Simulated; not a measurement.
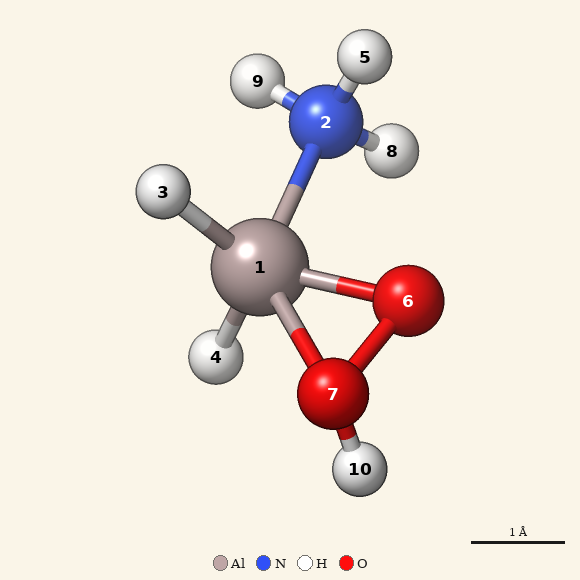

Numbered structure. The computed structure is the end point of a PBE0-D4/def2-TZVP optimisation. No frequency run is at hand to confirm it as a minimum.

How are the neighbours of atom 2 arranged?

Answer. N2 has 4 neighbours (Al1 at 2.07, H5 at 1.02, H8 at 1.01, H9 at 1.01 Å); the arrangement is tetrahedral.

What is the geometry at O7?

Answer. O7 has 3 neighbours (Al1 at 2.10, O6 at 1.47, H10 at 0.97 Å); the arrangement is trigonal pyramidal.

What is the dihedral angle N2–Al1–O7–O6?

Answer. 2° in size, that is syn (eclipsed).

Cost: the PBE0-D4/def2-TZVP run behind this (10 atoms in its input) took 39 s on 4 threads (processor not recorded). The program was a development build.
